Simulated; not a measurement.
# Run report: C$_{2}$H$_{9}$AlFNSi, molecular dynamics (part 1 of 3)

- system: C$_{2}$H$_{9}$AlFNSi, SMILES C[C](F)([AlH2])N[SiH3]
- method: RKS PBE0/STO-3G

It belongs to a series of runs on one base structure; here: dynamics from the last frame of an earlier run. Figures and captions count atoms from 1; the log counts them from 0 in places.

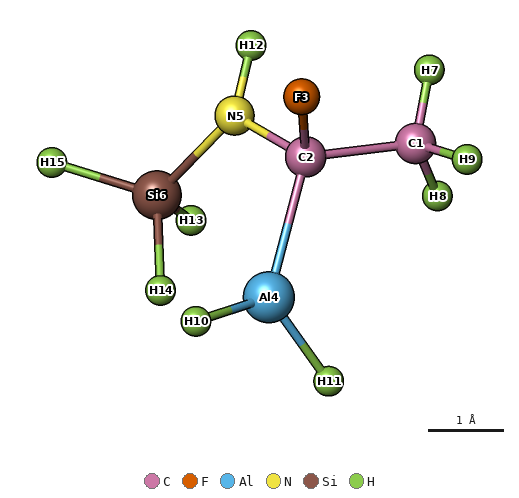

Figure 1. The input geometry (ball-and-stick view, seen at a tilt; atoms are numbered from 1 in the order of the input). Sticks mark near contacts.

## Input
```yaml
crystal:
  periodic: [false, false, false]
  atoms:
    - { symbol: C, position_ang: [-0.268844, -1.001755, -1.708468] }
    - { symbol: C, position_ang: [0.597838, -0.191533, -0.665205] }
    - { symbol: F, position_ang: [1.797763, 0.071781, -1.363711] }
    - { symbol: Al, position_ang: [0.987765, -1.184415, 1.042214] }
    - { symbol: "N", position_ang: [-0.004547, 1.104517, -0.366398] }
    - { symbol: Si, position_ang: [-0.680801, 1.389424, 1.216191] }
    - { symbol: H, position_ang: [-0.567851, -0.397095, -2.542905] }
    - { symbol: H, position_ang: [-1.211309, -1.455287, -1.278187] }
    - { symbol: H, position_ang: [0.314116, -1.854627, -2.082048] }
    - { symbol: H, position_ang: [2.200172, -0.958426, 1.819115] }
    - { symbol: H, position_ang: [0.125478, -2.350583, 1.434518] }
    - { symbol: H, position_ang: [-0.354752, 1.663474, -1.184198] }
    - { symbol: H, position_ang: [-2.144378, 1.194655, 1.316968] }
    - { symbol: H, position_ang: [-0.063201, 0.315079, 2.075223] }
    - { symbol: H, position_ang: [-0.305129, 2.701579, 1.805466] }
basis:
  gaussian: { orbitals: STO-3G }
hamiltonian:
  xc: pbe0
md:
  timestep: 0.5
  n_steps: 137
  ensemble: nve
  temperature: 400.0
  initial_velocities: maxwell_boltzmann
  seed: 713799
  masses: [{ species: H, mass: 2.014 }]
scf:
  lower_state_search: "off"
```

Launched with:
```bash
dft run input.yaml --threads 1 --pin off --max-ram 2048MiB --backend cpu --events-out ev --progress --plain --runs-dir out
```

## Log
```
Engine: dft, x86_64-unknown-linux-gnu
Functional definition: PBE0
  parameter a = 0.25
  parameter kappa = 0.804
  parameter beta = 0.06672455060314922
  exchange = (1 - a)*pbe_x(kappa = kappa, mu = beta*pi^2/3) + a*exact_x
  correlation = pbe_c(beta = beta)
these checks for a lower state are left out or cut short: stability, starts, cluster_reference, orbital_swaps, neighbouring_geometries, increment
669 factors; integrals over basis functions are off by at most 1.1e-5 eV
mean field evaluation 1: about -20631.1513 eV, gradient 2.8e1 eV
mean field evaluation 2: about -20632.1218 eV, gradient 2.4e1 eV
mean field evaluation 4: about -20633.7970 eV, gradient 4.7e-1 eV
mean field evaluation 8: about -20633.7572 eV, gradient 1.8e-2 eV
mean field evaluation 16: about -20633.7572 eV, gradient 2.6e-6 eV
mean field -20633.75719133 eV, -758.2765907183 hartree, gradient 2.6e-6 eV, S^2 0.000000; 0 other end points of the search recorded, 0 dependent functions left out
the calculation of the forces begins
reference -20633.75721057 eV, -758.2765914255 hartree; 32, 32 occupied and 15, 15 virtual orbitals, 669 factors
md step     0: t =     0.00 fs  T =   400.0 K  F+E_penalty+E_count = -20633.75719133 eV  E_kin = 0.672152 eV  conserved = -20633.08503933 eV  (14 SCF iters)
these checks for a lower state are left out or cut short: stability, starts, cluster_reference, orbital_swaps, neighbouring_geometries, increment
669 factors; integrals over basis functions are off by at most 1.1e-5 eV
mean field -20633.73729037 eV, -758.2758593715 hartree, gradient 1.6e-6 eV, S^2 0.000000; 0 other end points of the search recorded, 0 dependent functions left out
the calculation of the forces begins
reference -20633.73730964 eV, -758.2758600797 hartree; 32, 32 occupied and 15, 15 virtual orbitals, 669 factors
md step     1: t =     0.50 fs  T =   388.3 K  F+E_penalty+E_count = -20633.73729037 eV  E_kin = 0.652431 eV  conserved = -20633.08485947 eV  (19 SCF iters)
[... from here on the SCF iterations and repeated set-up lines of each step are left out, up to the last step ...]
md step     2: t =     1.00 fs  T =   369.0 K  F+E_penalty+E_count = -20633.70471134 eV  E_kin = 0.620087 eV  conserved = -20633.08462420 eV  (19 SCF iters)
md step     3: t =     1.50 fs  T =   344.2 K  F+E_penalty+E_count = -20633.66282951 eV  E_kin = 0.578470 eV  conserved = -20633.08435906 eV  (19 SCF iters)
md step     4: t =     2.00 fs  T =   316.3 K  F+E_penalty+E_count = -20633.61555098 eV  E_kin = 0.531459 eV  conserved = -20633.08409162 eV  (12 SCF iters)
md step     5: t =     2.50 fs  T =   287.5 K  F+E_penalty+E_count = -20633.56689900 eV  E_kin = 0.483056 eV  conserved = -20633.08384308 eV  (12 SCF iters)
md step     6: t =     3.00 fs  T =   260.1 K  F+E_penalty+E_count = -20633.52066178 eV  E_kin = 0.437031 eV  conserved = -20633.08363109 eV  (12 SCF iters)
md step     7: t =     3.50 fs  T =   236.1 K  F+E_penalty+E_count = -20633.48012237 eV  E_kin = 0.396659 eV  conserved = -20633.08346334 eV  (12 SCF iters)
md step     8: t =     4.00 fs  T =   217.0 K  F+E_penalty+E_count = -20633.44790608 eV  E_kin = 0.364562 eV  conserved = -20633.08334387 eV  (12 SCF iters)
md step     9: t =     4.50 fs  T =   203.9 K  F+E_penalty+E_count = -20633.42590549 eV  E_kin = 0.342632 eV  conserved = -20633.08327374 eV  (12 SCF iters)
md step    10: t =     5.00 fs  T =   197.6 K  F+E_penalty+E_count = -20633.41524809 eV  E_kin = 0.331995 eV  conserved = -20633.08325297 eV  (12 SCF iters)
md step    11: t =     5.50 fs  T =   198.2 K  F+E_penalty+E_count = -20633.41626954 eV  E_kin = 0.332983 eV  conserved = -20633.08328672 eV  (12 SCF iters)
md step    12: t =     6.00 fs  T =   205.4 K  F+E_penalty+E_count = -20633.42845589 eV  E_kin = 0.345079 eV  conserved = -20633.08337704 eV  (12 SCF iters)
md step    13: t =     6.50 fs  T =   218.3 K  F+E_penalty+E_count = -20633.45039489 eV  E_kin = 0.366868 eV  conserved = -20633.08352695 eV  (12 SCF iters)
md step    14: t =     7.00 fs  T =   235.7 K  F+E_penalty+E_count = -20633.47975501 eV  E_kin = 0.396023 eV  conserved = -20633.08373198 eV  (12 SCF iters)
md step    15: t =     7.50 fs  T =   255.5 K  F+E_penalty+E_count = -20633.51337184 eV  E_kin = 0.429394 eV  conserved = -20633.08397735 eV  (12 SCF iters)
md step    16: t =     8.00 fs  T =   275.7 K  F+E_penalty+E_count = -20633.54749709 eV  E_kin = 0.463262 eV  conserved = -20633.08423530 eV  (12 SCF iters)
md step    17: t =     8.50 fs  T =   293.8 K  F+E_penalty+E_count = -20633.57824628 eV  E_kin = 0.493780 eV  conserved = -20633.08446678 eV  (19 SCF iters)
md step    18: t =     9.00 fs  T =   308.0 K  F+E_penalty+E_count = -20633.60221289 eV  E_kin = 0.517583 eV  conserved = -20633.08462991 eV  (19 SCF iters)
md step    19: t =     9.50 fs  T =   316.8 K  F+E_penalty+E_count = -20633.61711629 eV  E_kin = 0.532424 eV  conserved = -20633.08469186 eV  (19 SCF iters)
md step    20: t =    10.00 fs  T =   319.9 K  F+E_penalty+E_count = -20633.62228236 eV  E_kin = 0.537637 eV  conserved = -20633.08464550 eV  (19 SCF iters)
md step    21: t =    10.50 fs  T =   317.9 K  F+E_penalty+E_count = -20633.61874544 eV  E_kin = 0.534233 eV  conserved = -20633.08451254 eV  (19 SCF iters)
md step    22: t =    11.00 fs  T =   312.2 K  F+E_penalty+E_count = -20633.60890836 eV  E_kin = 0.524574 eV  conserved = -20633.08433474 eV  (19 SCF iters)
md step    23: t =    11.50 fs  T =   304.5 K  F+E_penalty+E_count = -20633.59589353 eV  E_kin = 0.511739 eV  conserved = -20633.08415423 eV  (19 SCF iters)
md step    24: t =    12.00 fs  T =   296.9 K  F+E_penalty+E_count = -20633.58287081 eV  E_kin = 0.498870 eV  conserved = -20633.08400035 eV  (19 SCF iters)
md step    25: t =    12.50 fs  T =   290.8 K  F+E_penalty+E_count = -20633.57259562 eV  E_kin = 0.488715 eV  conserved = -20633.08388089 eV  (19 SCF iters)
md step    26: t =    13.00 fs  T =   287.7 K  F+E_penalty+E_count = -20633.56722674 eV  E_kin = 0.483429 eV  conserved = -20633.08379767 eV  (19 SCF iters)
md step    27: t =    13.50 fs  T =   288.3 K  F+E_penalty+E_count = -20633.56825156 eV  E_kin = 0.484491 eV  conserved = -20633.08376026 eV  (19 SCF iters)
md step    28: t =    14.00 fs  T =   293.1 K  F+E_penalty+E_count = -20633.57632220 eV  E_kin = 0.492533 eV  conserved = -20633.08378962 eV  (19 SCF iters)
md step    29: t =    14.50 fs  T =   301.7 K  F+E_penalty+E_count = -20633.59095412 eV  E_kin = 0.507049 eV  conserved = -20633.08390502 eV  (19 SCF iters)
md step    30: t =    15.00 fs  T =   313.1 K  F+E_penalty+E_count = -20633.61026595 eV  E_kin = 0.526160 eV  conserved = -20633.08410576 eV  (19 SCF iters)
md step    31: t =    15.50 fs  T =   325.3 K  F+E_penalty+E_count = -20633.63102904 eV  E_kin = 0.546670 eV  conserved = -20633.08435899 eV  (19 SCF iters)
md step    32: t =    16.00 fs  T =   336.0 K  F+E_penalty+E_count = -20633.64918671 eV  E_kin = 0.564581 eV  conserved = -20633.08460531 eV  (19 SCF iters)
md step    33: t =    16.50 fs  T =   342.8 K  F+E_penalty+E_count = -20633.66075751 eV  E_kin = 0.575977 eV  conserved = -20633.08478032 eV  (19 SCF iters)
md step    34: t =    17.00 fs  T =   344.0 K  F+E_penalty+E_count = -20633.66282470 eV  E_kin = 0.577988 eV  conserved = -20633.08483629 eV  (19 SCF iters)
md step    35: t =    17.50 fs  T =   338.9 K  F+E_penalty+E_count = -20633.65427178 eV  E_kin = 0.569515 eV  conserved = -20633.08475708 eV  (19 SCF iters)
md step    36: t =    18.00 fs  T =   328.2 K  F+E_penalty+E_count = -20633.63602718 eV  E_kin = 0.551462 eV  conserved = -20633.08456531 eV  (19 SCF iters)
md step    37: t =    18.50 fs  T =   313.3 K  F+E_penalty+E_count = -20633.61074691 eV  E_kin = 0.526436 eV  conserved = -20633.08431072 eV  (19 SCF iters)
md step    38: t =    19.00 fs  T =   296.4 K  F+E_penalty+E_count = -20633.58206599 eV  E_kin = 0.498010 eV  conserved = -20633.08405579 eV  (19 SCF iters)
md step    39: t =    19.50 fs  T =   279.6 K  F+E_penalty+E_count = -20633.55365203 eV  E_kin = 0.469793 eV  conserved = -20633.08385897 eV  (19 SCF iters)
md step    40: t =    20.00 fs  T =   264.6 K  F+E_penalty+E_count = -20633.52833589 eV  E_kin = 0.444582 eV  conserved = -20633.08375349 eV  (19 SCF iters)
md step    41: t =    20.50 fs  T =   252.2 K  F+E_penalty+E_count = -20633.50758746 eV  E_kin = 0.423844 eV  conserved = -20633.08374331 eV  (19 SCF iters)
md step    42: t =    21.00 fs  T =   242.6 K  F+E_penalty+E_count = -20633.49146862 eV  E_kin = 0.407668 eV  conserved = -20633.08380047 eV  (19 SCF iters)
md step    43: t =    21.50 fs  T =   235.2 K  F+E_penalty+E_count = -20633.47907220 eV  E_kin = 0.395197 eV  conserved = -20633.08387476 eV  (19 SCF iters)
md step    44: t =    22.00 fs  T =   229.3 K  F+E_penalty+E_count = -20633.46927836 eV  E_kin = 0.385364 eV  conserved = -20633.08391449 eV  (19 SCF iters)
md step    45: t =    22.50 fs  T =   224.7 K  F+E_penalty+E_count = -20633.46152950 eV  E_kin = 0.377643 eV  conserved = -20633.08388698 eV  (19 SCF iters)
md step    46: t =    23.00 fs  T =   221.7 K  F+E_penalty+E_count = -20633.45630879 eV  E_kin = 0.372515 eV  conserved = -20633.08379332 eV  (19 SCF iters)
md step    47: t =    23.50 fs  T =   221.0 K  F+E_penalty+E_count = -20633.45510038 eV  E_kin = 0.371429 eV  conserved = -20633.08367124 eV  (19 SCF iters)
md step    48: t =    24.00 fs  T =   223.9 K  F+E_penalty+E_count = -20633.45980564 eV  E_kin = 0.376225 eV  conserved = -20633.08358070 eV  (19 SCF iters)
md step    49: t =    24.50 fs  T =   231.1 K  F+E_penalty+E_count = -20633.47183154 eV  E_kin = 0.388254 eV  conserved = -20633.08357722 eV  (12 SCF iters)
md step    50: t =    25.00 fs  T =   242.5 K  F+E_penalty+E_count = -20633.49124056 eV  E_kin = 0.407553 eV  conserved = -20633.08368783 eV  (12 SCF iters)
md step    51: t =    25.50 fs  T =   257.3 K  F+E_penalty+E_count = -20633.51633851 eV  E_kin = 0.432440 eV  conserved = -20633.08389877 eV  (12 SCF iters)
md step    52: t =    26.00 fs  T =   273.6 K  F+E_penalty+E_count = -20633.54388082 eV  E_kin = 0.459718 eV  conserved = -20633.08416323 eV  (12 SCF iters)
md step    53: t =    26.50 fs  T =   288.8 K  F+E_penalty+E_count = -20633.56978339 eV  E_kin = 0.485360 eV  conserved = -20633.08442310 eV  (19 SCF iters)
md step    54: t =    27.00 fs  T =   300.8 K  F+E_penalty+E_count = -20633.59001836 eV  E_kin = 0.505388 eV  conserved = -20633.08463047 eV  (19 SCF iters)
md step    55: t =    27.50 fs  T =   307.4 K  F+E_penalty+E_count = -20633.60136945 eV  E_kin = 0.516608 eV  conserved = -20633.08476118 eV  (19 SCF iters)
md step    56: t =    28.00 fs  T =   307.7 K  F+E_penalty+E_count = -20633.60185869 eV  E_kin = 0.517051 eV  conserved = -20633.08480789 eV  (19 SCF iters)
md step    57: t =    28.50 fs  T =   301.2 K  F+E_penalty+E_count = -20633.59087765 eV  E_kin = 0.506102 eV  conserved = -20633.08477597 eV  (19 SCF iters)
md step    58: t =    29.00 fs  T =   288.3 K  F+E_penalty+E_count = -20633.56913490 eV  E_kin = 0.484464 eV  conserved = -20633.08467134 eV  (19 SCF iters)
md step    59: t =    29.50 fs  T =   270.2 K  F+E_penalty+E_count = -20633.53856347 eV  E_kin = 0.454066 eV  conserved = -20633.08449748 eV  (19 SCF iters)
md step    60: t =    30.00 fs  T =   248.7 K  F+E_penalty+E_count = -20633.50223373 eV  E_kin = 0.417973 eV  conserved = -20633.08426072 eV  (19 SCF iters)
md step    61: t =    30.50 fs  T =   226.3 K  F+E_penalty+E_count = -20633.46420496 eV  E_kin = 0.380226 eV  conserved = -20633.08397895 eV  (12 SCF iters)
md step    62: t =    31.00 fs  T =   205.6 K  F+E_penalty+E_count = -20633.42918563 eV  E_kin = 0.345495 eV  conserved = -20633.08369051 eV  (12 SCF iters)
md step    63: t =    31.50 fs  T =   189.5 K  F+E_penalty+E_count = -20633.40189324 eV  E_kin = 0.318440 eV  conserved = -20633.08345287 eV  (13 SCF iters)
md step    64: t =    32.00 fs  T =   180.2 K  F+E_penalty+E_count = -20633.38614109 eV  E_kin = 0.302811 eV  conserved = -20633.08333038 eV  (13 SCF iters)
md step    65: t =    32.50 fs  T =   178.8 K  F+E_penalty+E_count = -20633.38385562 eV  E_kin = 0.300484 eV  conserved = -20633.08337176 eV  (13 SCF iters)
md step    66: t =    33.00 fs  T =   184.9 K  F+E_penalty+E_count = -20633.39436435 eV  E_kin = 0.310780 eV  conserved = -20633.08358468 eV  (12 SCF iters)
md step    67: t =    33.50 fs  T =   196.6 K  F+E_penalty+E_count = -20633.41430408 eV  E_kin = 0.330377 eV  conserved = -20633.08392753 eV  (12 SCF iters)
md step    68: t =    34.00 fs  T =   210.7 K  F+E_penalty+E_count = -20633.43830684 eV  E_kin = 0.353995 eV  conserved = -20633.08431234 eV  (12 SCF iters)
md step    69: t =    34.50 fs  T =   223.6 K  F+E_penalty+E_count = -20633.46036433 eV  E_kin = 0.375733 eV  conserved = -20633.08463142 eV  (12 SCF iters)
md step    70: t =    35.00 fs  T =   232.5 K  F+E_penalty+E_count = -20633.47548053 eV  E_kin = 0.390689 eV  conserved = -20633.08479173 eV  (19 SCF iters)
md step    71: t =    35.50 fs  T =   235.9 K  F+E_penalty+E_count = -20633.48108946 eV  E_kin = 0.396343 eV  conserved = -20633.08474690 eV  (19 SCF iters)
md step    72: t =    36.00 fs  T =   234.0 K  F+E_penalty+E_count = -20633.47775612 eV  E_kin = 0.393242 eV  conserved = -20633.08451443 eV  (12 SCF iters)
md step    73: t =    36.50 fs  T =   229.0 K  F+E_penalty+E_count = -20633.46889657 eV  E_kin = 0.384724 eV  conserved = -20633.08417211 eV  (12 SCF iters)
md step    74: t =    37.00 fs  T =   223.6 K  F+E_penalty+E_count = -20633.45957798 eV  E_kin = 0.375743 eV  conserved = -20633.08383454 eV  (12 SCF iters)
md step    75: t =    37.50 fs  T =   220.9 K  F+E_penalty+E_count = -20633.45478812 eV  E_kin = 0.371180 eV  conserved = -20633.08360805 eV  (12 SCF iters)
md step    76: t =    38.00 fs  T =   222.7 K  F+E_penalty+E_count = -20633.45780595 eV  E_kin = 0.374250 eV  conserved = -20633.08355602 eV  (12 SCF iters)
md step    77: t =    38.50 fs  T =   229.5 K  F+E_penalty+E_count = -20633.46924361 eV  E_kin = 0.385567 eV  conserved = -20633.08367686 eV  (12 SCF iters)
md step    78: t =    39.00 fs  T =   239.9 K  F+E_penalty+E_count = -20633.48705784 eV  E_kin = 0.403144 eV  conserved = -20633.08391359 eV  (12 SCF iters)
md step    79: t =    39.50 fs  T =   251.9 K  F+E_penalty+E_count = -20633.50739854 eV  E_kin = 0.423212 eV  conserved = -20633.08418609 eV  (12 SCF iters)
md step    80: t =    40.00 fs  T =   262.7 K  F+E_penalty+E_count = -20633.52585297 eV  E_kin = 0.441435 eV  conserved = -20633.08441818 eV  (12 SCF iters)
md step    81: t =    40.50 fs  T =   270.2 K  F+E_penalty+E_count = -20633.53862329 eV  E_kin = 0.454064 eV  conserved = -20633.08455970 eV  (19 SCF iters)
md step    82: t =    41.00 fs  T =   273.0 K  F+E_penalty+E_count = -20633.54332116 eV  E_kin = 0.458729 eV  conserved = -20633.08459208 eV  (19 SCF iters)
```

Run time: the PBE0/STO-3G dynamics run behind this (15 atoms in its input) needed 7.8 min of wall time on one thread (processor not recorded). The program was a development build.
